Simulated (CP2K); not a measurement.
# HF/3-21G run of Li2 (lithium dimer)

What is the vertical ionisation energy of Li2 (lithium dimer) at HF/3-21G? 

The calculation is run with CP2K 2026.2.

### 1 The structure to begin with

Li2 has 2 atoms, charge 0, and is taken as a singlet. SMILES: `[Li][Li]`. The bond length is the measured one.

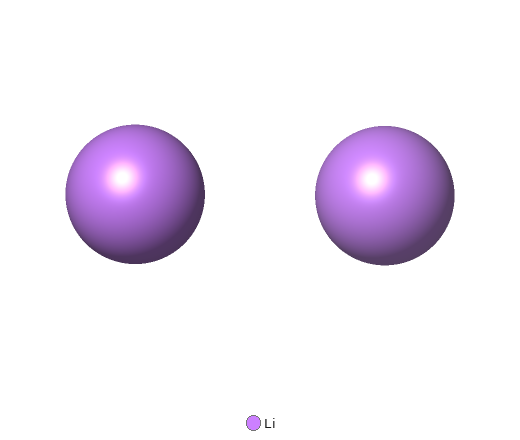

The structure, seen from a chosen angle (lithium purple).

### 2 A single-point energy at HF/3-21G

Input file mol.inp:

```
&GLOBAL
  PROJECT mol
  RUN_TYPE ENERGY
  PRINT_LEVEL MEDIUM
&END GLOBAL

&FORCE_EVAL
  METHOD QS
  &DFT
    BASIS_SET_FILE_NAME ./3_21g.basis
    POTENTIAL_FILE_NAME POTENTIAL
    CHARGE 0
    MULTIPLICITY 1
    &QS
      METHOD GAPW
      EPS_DEFAULT 1.0E-10
    &END QS
    &MGRID
      CUTOFF 280
      REL_CUTOFF 50
      NGRIDS 4
    &END MGRID
    &POISSON
      PERIODIC NONE
      POISSON_SOLVER MULTIPOLE
    &END POISSON
    ! SCF settings
    &SCF
      SCF_GUESS ATOMIC
      EPS_SCF 1.0E-07
      MAX_SCF 150
      ADDED_MOS 5
      &DIAGONALIZATION
        ALGORITHM STANDARD
      &END DIAGONALIZATION
      &MIXING
        METHOD DIRECT_P_MIXING
        ALPHA 0.4
      &END MIXING
    &END SCF
    ! functional
    &XC
      &XC_FUNCTIONAL NONE
      &END XC_FUNCTIONAL
      &HF
        FRACTION 1
        &SCREENING
          EPS_SCHWARZ 1.0E-10
          SCREEN_ON_INITIAL_P F
        &END SCREENING
        &INTERACTION_POTENTIAL
          POTENTIAL_TYPE COULOMB
        &END INTERACTION_POTENTIAL
        &MEMORY
          MAX_MEMORY 1050
        &END MEMORY
      &END HF
    &END XC
    ! extra output
    &PRINT
      &MOMENTS
        PERIODIC F
        REFERENCE COM
        MAX_MOMENT 1
      &END MOMENTS
      &MO ON
        ENERGIES T
        OCCUPATION_NUMBERS T
        NDIGITS 6
        &EACH
          QS_SCF 0
        &END EACH
        ADD_LAST NUMERIC
      &END MO
      &LOWDIN ON
      &END LOWDIN
      &HIRSHFELD OFF
      &END HIRSHFELD
      &MO_MOLDEN ON
        NDIGITS 8
      &END MO_MOLDEN
    &END PRINT
  &END DFT
  &SUBSYS
    ! vacuum box
    &CELL
      ABC [angstrom] 9.4 9.4 12.1
      PERIODIC NONE
    &END CELL
    &COORD
      UNIT bohr
      Li     0.0000000     0.0000000     0.0000000
      Li     0.0000000     0.0000000     5.0510490
    &END COORD
    &TOPOLOGY
      &CENTER_COORDINATES
      &END CENTER_COORDINATES
    &END TOPOLOGY
    &KIND Li
      BASIS_SET 3-21G
      POTENTIAL ALL
      LEBEDEV_GRID 194
      RADIAL_GRID 100
    &END KIND
  &END SUBSYS
&END FORCE_EVAL
```

Launch:

```bash
$ OMP_NUM_THREADS=1 cp2k.psmp -i mol.inp -o mol.out
```

Output:

```text
CP2K| version string:                                       CP2K version 2026.2
[...]
 GLOBAL| Method name                                                        CP2K
[...]
 GLOBAL| Run type                                                         ENERGY
[...]
 DFT| Spin restricted Kohn-Sham (RKS) calculation                            RKS
 DFT| Multiplicity                                                             1
[...]
 DFT| Charge                                                                   0
[...]
 QS| Method:                                                                GAPW
[...]
 QS| Density cutoff [a.u.]:                                                140.0
[...]
 QS| Relative density cutoff [a.u.]:                                        25.0
[...]
                             - Atoms:                                          2
[...]
                             - Spherical basis functions:                     18
[...]
 Number of electrons:                                                          6
[...]
     1 P_Mix/Diag. 0.40E+00    0.4     0.25737693       -14.7071695365 -1.47E+01
[...]
    12 DIIS/Diag.  0.39E-07    0.4     0.00000008       -14.7682729653 -4.09E-14
  *** SCF run converged in    12 steps ***
[...]
  Overlap energy of the core charge distribution:               0.00000000000000
  Self energy of the core charge distribution:                -12.69426562982452
  Core Hamiltonian energy:                                      0.59394157939751
  Hartree energy:                                               3.01301423343603
  Exchange-correlation energy:                                  0.00000000000000
  Hartree-Fock Exchange energy:                                -3.56375825254452
[...]
                     Mulliken Population Analysis
 #  Atom  Element  Kind  Atomic population                           Net charge
       1     Li       1          3.000000                              0.000000
       2     Li       1          3.000000                             -0.000000
 # Total charge                              6.000000                 -0.000000
[...]
  Dipole moment [Debye]
    X=  0.4061142E-09 Y=  0.4061109E-09 Z=  0.2031772E-12  Total=      0.0000000
 ENERGY| Total FORCE_EVAL ( QS ) energy [hartree]            -14.768272965292168
[...]
```

Run time: 6.9 s. Hardware: 1 thread of Intel Xeon Platinum 8375C at 2.90GHz (Ice Lake), shared host; peak memory 0.56 GiB.

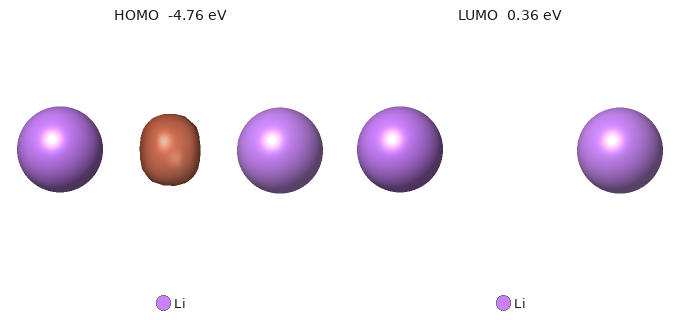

Frontier orbitals of this run, surfaces at ±0.2 Å^-3/2.

### 3 The doublet cation, same level

Input file molecule.xyz:

```xyz
2

Li     0.000000     0.000000     0.000000
Li     0.000000     0.000000     2.672900
```

Input file calc.inp:

```
&GLOBAL
    PROJECT_NAME calc
    RUN_TYPE ENERGY
    PRINT_LEVEL MEDIUM
&END GLOBAL

&FORCE_EVAL
    METHOD QS
    &DFT
        BASIS_SET_FILE_NAME ./3_21g.basis
        POTENTIAL_FILE_NAME POTENTIAL
        CHARGE 1
        MULTIPLICITY 2
        UNRESTRICTED_KOHN_SHAM T
        # Quickstep
        &QS
            METHOD GAPW
            EPS_DEFAULT 1.0E-10
        &END QS
        &MGRID
            CUTOFF 280
            REL_CUTOFF 50
            NGRIDS 4
        &END MGRID
        # isolated system
        &POISSON
            PERIODIC NONE
            POISSON_SOLVER MULTIPOLE
        &END POISSON
        # SCF settings
        &SCF
            SCF_GUESS ATOMIC
            EPS_SCF 1.0E-06
            MAX_SCF 30
            &OT ON
                MINIMIZER DIIS
                PRECONDITIONER FULL_ALL
            &END OT
            &OUTER_SCF
                EPS_SCF 1.0E-06
                MAX_SCF 8
            &END OUTER_SCF
        &END SCF
        &XC
            &XC_FUNCTIONAL NONE
            &END XC_FUNCTIONAL
            &HF
                FRACTION 1
                &SCREENING
                    EPS_SCHWARZ 1.0E-10
                    SCREEN_ON_INITIAL_P F
                &END SCREENING
                &INTERACTION_POTENTIAL
                    POTENTIAL_TYPE COULOMB
                &END INTERACTION_POTENTIAL
                &MEMORY
                    MAX_MEMORY 1050
                &END MEMORY
            &END HF
        &END XC
        # extra output
        &PRINT
            &MOMENTS
                PERIODIC F
                REFERENCE COM
                MAX_MOMENT 1
            &END MOMENTS
            &MO_CUBES
                NLUMO 3
                NHOMO -1
                WRITE_CUBE F
            &END MO_CUBES
            &LOWDIN ON
            &END LOWDIN
            &HIRSHFELD OFF
            &END HIRSHFELD
            &MO_MOLDEN ON
                NDIGITS 8
                NLUMO 3
            &END MO_MOLDEN
        &END PRINT
    &END DFT
    # atoms, cell and kinds
    &SUBSYS
        &CELL
            ABC [angstrom] 9.4 9.4 12.1
            PERIODIC NONE
        &END CELL
        &TOPOLOGY
            COORD_FILE_NAME molecule.xyz
            COORD_FILE_FORMAT XYZ
            &CENTER_COORDINATES
            &END CENTER_COORDINATES
        &END TOPOLOGY
        &KIND Li
            BASIS_SET 3-21G
            POTENTIAL ALL
            LEBEDEV_GRID 194
            RADIAL_GRID 100
        &END KIND
    &END SUBSYS
&END FORCE_EVAL
```

Launch:

```bash
$ OMP_NUM_THREADS=1 cp2k.psmp calc.inp > calc.out
```

Output:

```text
CP2K| version string:                                       CP2K version 2026.2
[...]
 GLOBAL| Method name                                                        CP2K
[...]
 GLOBAL| Run type                                                         ENERGY
[...]
 DFT| Spin unrestricted (spin-polarized) Kohn-Sham calculation               UKS
 DFT| Multiplicity                                                             2
[...]
 DFT| Charge                                                                   1
[...]
 QS| Method:                                                                GAPW
[...]
 QS| Density cutoff [a.u.]:                                                140.0
[...]
 QS| Relative density cutoff [a.u.]:                                        25.0
[...]
                             - Atoms:                                          2
[...]
                             - Spherical basis functions:                     18
[...]
 Number of electrons:                                                          3
[...]
     1 OT DIIS     0.15E+00    0.4     0.45484087       -13.1819019816 -1.32E+01
[...]
    17 OT DIIS     0.15E+00    0.7     0.00000073       -14.6098862616 -2.89E-11
  *** SCF run converged in    17 steps ***
[...]
  Overlap energy of the core charge distribution:               0.00000000000000
  Self energy of the core charge distribution:                -12.69426562982452
  Core Hamiltonian energy:                                      0.51994495457665
  Hartree energy:                                               3.17676459945229
  Exchange-correlation energy:                                  0.00000000000000
  Hartree-Fock Exchange energy:                                -3.47554799624545
[...]
                     Mulliken Population Analysis
 #  Atom  Element  Kind  Atomic population (alpha,beta) Net charge  Spin moment
       1     Li       1         1.500007     1.000000     0.499993     0.500007
       2     Li       1         1.499993     1.000000     0.500007     0.499993
 # Total charge and spin        3.000000     2.000000     1.000000     1.000000
[...]
  Dipole moment [Debye]
    X=  0.1886123E-09 Y=  0.1886121E-09 Z= -0.6604049E-05  Total=      0.0000066
[...]
 HOMO - LUMO gap [eV] :   67.757907
 ENERGY| Total FORCE_EVAL ( QS ) energy [hartree]            -14.609886261600698
[...]
```

It took 16 s on 1 thread of Intel Xeon Platinum 8375C at 2.90GHz (Ice Lake), shared host; peak memory 0.59 GiB.

### 4 Summary of results

At HF/3-21G:

| quantity | value |
| --- | --- |
| singlet Li2: total energy | -14.76827 Eh |
| singlet Li2: dipole moment | 0.00 D |
| singlet Li2: HOMO energy | -4.76 eV |
| singlet Li2: LUMO energy | 0.36 eV |
| singlet Li2: HOMO–LUMO gap | 5.12 eV |
| doublet cation: total energy | -14.60989 Eh |
| doublet cation: HOMO energy (highest over α and β) | -11.76 eV |
| doublet cation: LUMO energy (lowest over α and β) | -4.25 eV |
| doublet cation: ⟨S²⟩ | 0.750 |
| vertical ionisation energy (to the doublet cation) | 4.310 eV |

**Reading.** Removing an electron at fixed nuclei costs 4.31 eV (416 kJ/mol). −ε(HOMO) before ionisation, 4.76 eV, is 0.45 eV above this ionisation energy.
